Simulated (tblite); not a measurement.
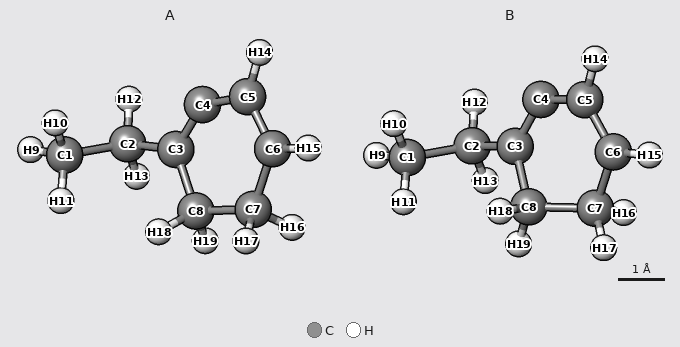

Two geometries of C₈H₁₁ (multiplicity 2), drawn at one scale. One is the start of a relaxation, the other its converged end. A ball-and-stick model, seen at a tilt.

The calculation used GFN2-xTB geometry optimisation, gas phase (tblite 0.8.0). 

**Which of the two is the end point?**

Structure B is the relaxed one. The atom that moves furthest after the best rigid fit is H18 (0.77 Å). Largest moves by element: H 0.77 Å, C 0.36 Å. Among the contacts that change: C7–C8 1.581 → 1.531 Å, C6–C7 1.529 → 1.502 Å, C2–H13 1.114 → 1.094 Å, C3–C8 1.515 → 1.535 Å. Among the angles between lasting bonds that change: C3–C4–C5 138.0° → 127.3°, C6–C7–C8 118.2° → 111.7°, C3–C8–C7 114.0° → 109.1°. After 87 geometry steps the energy has fallen by 6.70 kcal/mol.

Cost: the GFN2-xTB geometry optimisation behind this (19 atoms in its input) took 0.64 s of wall time on one thread of Arm Neoverse V1, with a peak memory of 0.18 GiB. The host was shared, so the time is rough.
